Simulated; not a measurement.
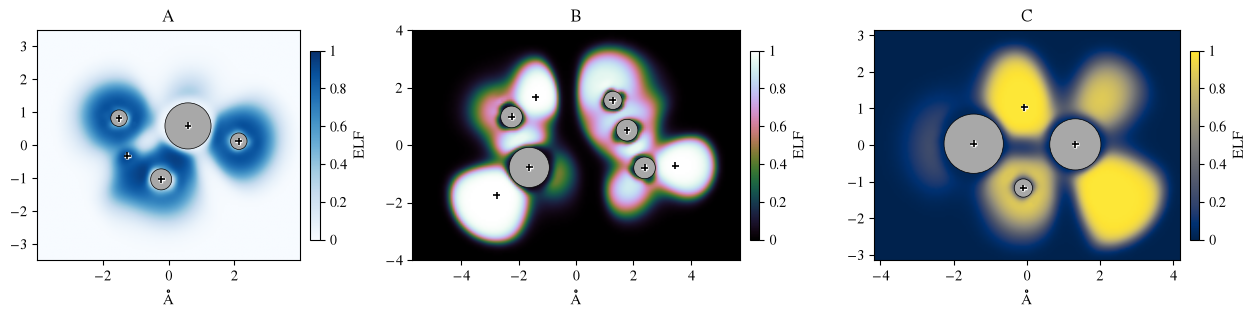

The electron localisation function of 3 systems, each on a plane through atoms (crosses mark nuclei in the plane; grey discs cover the cores).

Method: RKS PBE0-D4/def2-TZVPP.

System 1: CH$_{6}$Si···C$_{2}$H$_{3}$N, the plane of atoms C2, Si1 and H4. The reactant side of a reaction path; geometry: PBE0-D4/def2-TZVP.

```yaml
atoms:
  - { symbol: Si, position_ang: [-0.5821, -0.1286, 1.4909] }
  - { symbol: C, position_ang: [-0.4189, -1.9683, 1.2336] }
  - { symbol: H, position_ang: [-1.4709, 0.4877, 0.4656] }
  - { symbol: H, position_ang: [-1.1573, 0.1849, 2.8285] }
  - { symbol: H, position_ang: [0.7407, 0.5522, 1.4015] }
  - { symbol: N, position_ang: [0.8561, -0.7826, -1.8922] }
  - { symbol: C, position_ang: [0.7584, 0.3620, -1.8612] }
  - { symbol: C, position_ang: [0.6326, 1.8038, -1.8131] }
  - { symbol: H, position_ang: [0.0045, -2.1711, 0.2480] }
  - { symbol: H, position_ang: [-1.3939, -2.4558, 1.3015] }
  - { symbol: H, position_ang: [0.2347, -2.4073, 1.9907] }
  - { symbol: H, position_ang: [-0.4135, 2.0901, -1.9311] }
  - { symbol: H, position_ang: [0.9905, 2.1733, -0.8509] }
  - { symbol: H, position_ang: [1.2192, 2.2597, -2.6119] }
```

System 2: F$_{3}$H$_{4}$NSi, the plane of atoms N2, Si1 and F4. A transition-state structure; geometry: PBE0-D4/def2-TZVP.

```
atom    x (Å)    y (Å)    z (Å)
  Si  -0.6231   0.3683  -0.3703
   N   0.8281  -0.0857   0.6187
   F  -0.2252   0.3838  -1.9007
   F  -0.6908   1.9448  -0.0538
   H  -1.9482  -0.0696   0.0620
   H   0.5216  -1.2273   0.2009
   F  -0.3044  -1.7150  -0.4581
   H   0.7465   0.0809   1.6140
   H   1.6956   0.3198   0.2872
```

System 3: AlFH$_{6}$Si, the plane of atoms F2, Al1 and Si5. A transition-state structure; geometry: PBE0-D4/def2-TZVP.

```xyz
9

Al   -0.9766   -0.3738   -1.1530
F    -0.8151   -0.6512    0.6393
H    -0.7487   -1.7248   -1.9367
H    -2.0866    0.7037   -1.4595
Si    0.7709    0.2722    0.9095
H     0.5206    0.3597   -0.7999
H     2.1949    0.1863    0.4762
H     0.7950   -0.4457    2.2144
H     0.3454    1.6735    1.1095
```

**Which map belongs to which system?**

Panel A is system 2, F$_{3}$H$_{4}$NSi: the plane holds Si, N, F and H. F7···H6 (1.16 Å): the ELF peaks at about 0.85 between the atoms. Panel B is system 1, CH$_{6}$Si···C$_{2}$H$_{3}$N: the plane holds Si, C, H and N. C7···Si1 (3.64 Å): the ELF dips to about 0 between them (a weak contact between the two molecules). Panel C is system 3, AlFH$_{6}$Si: the plane holds Al, F, Si and H. Al–F (1.82 Å): the ELF peaks at about 0.85 in the valence shell of F, 0.6 Å from its nucleus, and is about 0.35 at the midpoint.

Timing: 3 timed runs behind this (PBE0-D4/def2-TZVPP; inputs of 9 to 14 atoms) took 1.6 to 3.1 s of wall time each, on 2 to 8 threads of Arm Neoverse V1 or Intel Xeon Platinum 8488C. Launch command of the longest: `dft run in.yaml --threads 2 --pin off --events-out ev --progress --plain --max-ram 4352MiB`. The hosts were shared with other jobs. The program was a development build.
